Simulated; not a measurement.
# How the lattice of Li₃ClO takes up heat

Li₃ClO in the cubic space group Pm3̄m; a = 3.840 Å. The phonons behind the curve were computed with PBEsol from force constants that density-functional perturbation theory gave on 4 × 4 × 4 wavevectors (a plane-wave cutoff of 420 eV and 8 × 8 × 8 k-points), at the computed lattice constants.

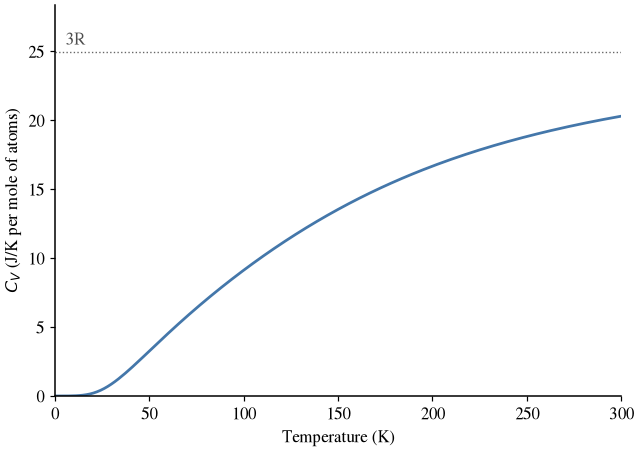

At 300 K the heat capacity is 20.3 J/K per mole of atoms, 81 % of the classical 3R = 24.9. Half of 3R is reached at 136 K. The highest phonon frequency is 657 cm⁻¹, which corresponds to 945 K: far below that temperature the stiffest modes are hardly excited. The calculation is harmonic and at constant volume, so a measured heat capacity at constant pressure lies somewhat higher at high temperature.

Cost of the run (DFPT phonons, PBEsol, Li3ClO, 5 atoms, k-mesh 8×8×8, cutoff 420 eV, q-mesh 4×4×4): 2.1 min of wall time on 8 threads of Arm Neoverse V2, shared host.
